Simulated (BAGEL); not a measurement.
**C2HF2Si (SMILES C#C[Si](F)F): UHF/cc-pVDZ (density fitting with qzvpp-jkfit)**

What is the electronic atomisation energy of C2HF2Si at UHF/cc-pVDZ (density fitting with qzvpp-jkfit)? 

The results are computed with BAGEL 1.2.2.

21 further runs of the same task are left out: 3 that didn't finish, 18 set aside as unsound or not needed.

## 1. The system as given

C2HF2Si has 6 atoms, charge 0, and is taken as a doublet. SMILES: `C#C[Si](F)F`. The shape is that of a PBE0-D4/def2-TZVP optimisation.

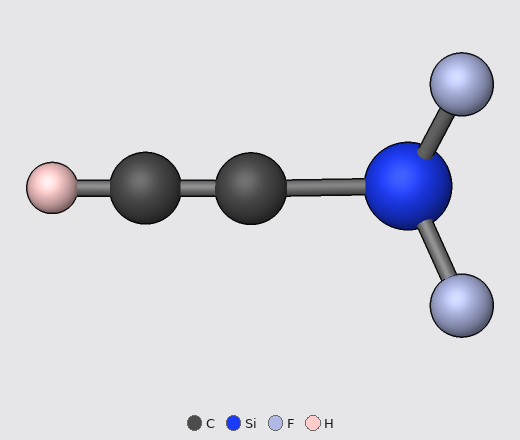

The structure, seen from a chosen angle (carbon dark grey, silicon blue, fluorine light blue, hydrogen pink).

## 2. The energy at UHF/cc-pVDZ (density fitting with qzvpp-jkfit)

File job.json:

```json
{ "bagel" : [

{
  "title" : "molecule",
  "basis" : "cc-pvdz.json",
  "df_basis" : "qzvpp-jkfit",
  "angstrom" : "true",
  "geometry" : [
    { "atom" : "C", "xyz" : [      -0.085900,       0.313400,       1.696400 ] },
    { "atom" : "C", "xyz" : [      -0.084900,       0.112400,       0.506300 ] },
    { "atom" : "Si", "xyz" : [      -0.336300,      -0.088600,      -1.273300 ] },
    { "atom" : "F", "xyz" : [      -0.156000,      -1.617200,      -1.664300 ] },
    { "atom" : "F", "xyz" : [       0.771500,       0.732700,      -2.060700 ] },
    { "atom" : "H", "xyz" : [      -0.066400,       0.483200,       2.749300 ] }
  ]
},

{ "title" : "uhf", "nopen" : 1 },

{ "title" : "print", "file" : "orbitals.molden", "orbitals" : "true" }

]}
```

The basis set cc-pVDZ is read from a file made from the Basis Set Exchange's data (not shown).

Run with:

```bash
$ BAGEL_NUM_THREADS=1 BAGEL job.json > job.out
```

What it wrote:

```text
* using 1 threads per process

  ===============================================================
  ===============================================================

  *** Geometry ***

  { "atom" : "C", "xyz" : [     -0.162327,      0.592240,      3.205731 ] },
  { "atom" : "C", "xyz" : [     -0.160438,      0.212405,      0.956768 ] },
  { "atom" : "Si", "xyz" : [     -0.635515,     -0.167430,     -2.406188 ] },
  { "atom" : "F", "xyz" : [     -0.294797,     -3.056065,     -3.145071 ] },
  { "atom" : "F", "xyz" : [      1.457924,      1.384602,     -3.894159 ] },
  { "atom" : "H", "xyz" : [     -0.125478,      0.913116,      5.195424 ] },

  Number of auxiliary basis functions:      450

  Since a DF basis is specified, we compute 2- and 3-index integrals:
    o Being stored without compression. Storage requirement is 0.022 GB

  Number of basis functions:       79
  Number of electrons      :       45

    * METHOD: MOLECULE                             0.19

  *** Open-shell HF ***

  === Nuclear Repulsion ===
   199.3484950240

      * DIIS with orbital gradients will be used.

  === UHF iteration (cc-pvdz.json) ===
      0       -563.89711037          0.03276502           0.11
      1       -564.06992388          0.02073937           0.11
      2       -564.12363222          0.01181990           0.11
      3       -564.15313281          0.00112313           0.11
      4       -564.15380518          0.00033735           0.10
      5       -564.15388725          0.00010889           0.10
      6       -564.15392188          0.00002864           0.10
      7       -564.15393248          0.00001844           0.10
      8       -564.15394028          0.00001631           0.10
      9       -564.15394957          0.00001296           0.10
[... 21 lines of this table left out ...]
     31       -564.15404227          0.00000002           0.10
     32       -564.15404227          0.00000002           0.10
     33       -564.15404227          0.00000001           0.11
     34       -564.15404227          0.00000001           0.11
    * SCF iteration converged.

    * S^2 (UHF) is 0.7759

    * Permanent dipole moment:
           (    0.534429,    -0.356543,    -0.862798) a.u.

    * METHOD: UHF                                  3.78

    * METHOD: PRINT                                0.02

  ===============================================================
```

Wall time 4.2 s (1 thread of Arm Neoverse V1, shared host); peak memory 0.1 GiB.

## 3. The C atom, same level

File hf.json:

```json
{ "bagel": [

{
  "title": "molecule",
  "basis": "cc-pvdz.json",
  "df_basis": "qzvpp-jkfit",
  "angstrom": true,
  "geometry": [
    { "atom": "C", "xyz": [    0.000000,    0.000000,    0.000000 ] }
  ]
},
{ "title": "uhf", "nopen": 2 },
{ "title": "print", "file": "orbitals.molden", "orbitals": true }

]}
```

The basis set cc-pVDZ is read from a file made from the Basis Set Exchange's data (not shown).

Run the same way, it converges to -37.68654 Eh (log not shown).

## 4. The F atom at the same level

File calc.json:

```json
{ "bagel": [

{
  "title": "molecule",
  "basis": "cc-pvdz.json",
  "df_basis": "qzvpp-jkfit",
  "angstrom": true,
  "geometry": [
    { "atom": "F", "xyz": [    0.000000,    0.000000,    0.000000 ] }
  ]
},
{
  "title": "uhf",
  "nopen": 1
},
{
  "title": "print",
  "file": "orbitals.molden",
  "orbitals": true
}

]}
```

The basis set cc-pVDZ is read from a file made from the Basis Set Exchange's data (not shown).

Run with:

```bash
$ BAGEL_NUM_THREADS=1 BAGEL calc.json > calc.out
```

What it wrote:

```text
* using 1 threads per process

  ===============================================================
  ===============================================================

  *** Geometry ***

  { "atom" : "F", "xyz" : [      0.000000,      0.000000,      0.000000 ] },

  Number of auxiliary basis functions:       77

  Since a DF basis is specified, we compute 2- and 3-index integrals:
    o Being stored without compression. Storage requirement is 0.000 GB

  Number of basis functions:       14
  Number of electrons      :        9

    * METHOD: MOLECULE                             0.01

  *** Open-shell HF ***

  === Nuclear Repulsion ===
     0.0000000000

      * DIIS with orbital gradients will be used.

  === UHF iteration (cc-pvdz.json) ===
      0        -99.36445263          0.01970982           0.00
      1        -99.37413721          0.00709477           0.00
      2        -99.37508198          0.00257676           0.00
      3        -99.37520772          0.00044405           0.00
      4        -99.37522959          0.00006364           0.00
      5        -99.37523055          0.00000323           0.00
      6        -99.37523061          0.00000093           0.00
      7        -99.37523061          0.00000034           0.00
      8        -99.37523062          0.00000003           0.00
      9        -99.37523062          0.00000000           0.00
    * SCF iteration converged.

    * S^2 (UHF) is 0.7520

    * Permanent dipole moment:
           (   -0.000000,    -0.000000,    -0.000000) a.u.

    * METHOD: UHF                                  0.02

    * METHOD: PRINT                                0.00

  ===============================================================
```

Wall time 0.16 s (1 thread of Arm Neoverse V1, shared host).

## 5. The H atom

File job.json:

```json
{ "bagel" : [

{
  "title" : "molecule",
  "basis" : "cc-pvdz.json",
  "df_basis" : "qzvpp-jkfit",
  "angstrom" : "true",
  "geometry" : [
    { "atom" : "H", "xyz" : [    0.000000,    0.000000,    0.000000 ] }
  ]
},
{ "title" : "uhf", "charge" : 0, "nopen" : 1 },
{ "title" : "print", "file" : "orbitals.molden", "orbitals" : "true" }

]}
```

The basis set cc-pVDZ is read from a file made from the Basis Set Exchange's data (not shown).

Run with:

```bash
$ BAGEL_NUM_THREADS=1 BAGEL job.json > job.out
```

What it wrote:

```text
* using 1 threads per process

  ===============================================================
  ===============================================================

  *** Geometry ***

  { "atom" : "H", "xyz" : [      0.000000,      0.000000,      0.000000 ] },

  Number of auxiliary basis functions:       18

  Since a DF basis is specified, we compute 2- and 3-index integrals:
    o Being stored without compression. Storage requirement is 0.000 GB

  Number of basis functions:        5
  Number of electrons      :        1

    * METHOD: MOLECULE                             0.01

  *** Open-shell HF ***

  === Nuclear Repulsion ===
     0.0000000000

      * DIIS with orbital gradients will be used.

  === UHF iteration (cc-pvdz.json) ===
      0         -0.48776147          0.02127267           0.00
      1         -0.49773775          0.00783822           0.00
      2         -0.49907249          0.00286837           0.00
      3         -0.49927840          0.00000000           0.00
    * SCF iteration converged.

    * S^2 (UHF) is 0.7500

    * Permanent dipole moment:
           (    0.000000,    -0.000000,     0.000000) a.u.

    * METHOD: UHF                                  0.01

    * METHOD: PRINT                                0.00

  ===============================================================
```

Run time: 0.14 s. Hardware: 1 thread of Arm Neoverse V1, shared host.

## 6. The Si atom, same level

File input.json:

```json
{ "bagel": [

{
  "title": "molecule",
  "basis": "cc-pvdz.json",
  "df_basis": "qzvpp-jkfit",
  "angstrom": "true",
  "geometry": [
    { "atom": "Si", "xyz": [    0.000000,    0.000000,    0.000000 ] }
  ]
},
{ "title": "uhf", "nopen": 2 },
{ "title": "print", "file": "orbitals.molden", "orbitals": "true" }

]}
```

The basis set cc-pVDZ is read from a file made from the Basis Set Exchange's data (not shown).

Run the same way, it converges to -288.85008 Eh (log not shown).

## 7. Outcome

At UHF/cc-pVDZ (density fitting with qzvpp-jkfit):

| quantity | value |
| --- | --- |
| molecule: total energy | -564.15404 Eh |
| molecule: dipole moment | 2.73 D |
| molecule: ⟨S²⟩ | 0.776 |
| C atom: total energy | -37.68654 Eh |
| C atom: dipole moment | 0.00 D |
| C atom: ⟨S²⟩ | 2.006 |
| F atom: total energy | -99.37523 Eh |
| F atom: dipole moment | 0.00 D |
| F atom: ⟨S²⟩ | 0.752 |
| H atom: total energy | -0.49928 Eh |
| H atom: dipole moment | 0.00 D |
| H atom: ⟨S²⟩ | 0.750 |
| Si atom: total energy | -288.85008 Eh |
| Si atom: dipole moment | 0.00 D |
| Si atom: ⟨S²⟩ | 2.011 |
| electronic atomisation energy | 18.535 eV |

Taking the molecule apart into free atoms costs 18.53 eV (1788 kJ/mol), before zero-point energy and without spin-orbit coupling. Hartree–Fock lacks the correlation of the bonding pairs, which as a rule makes this value much too low; in minimal bases other errors can mask that.
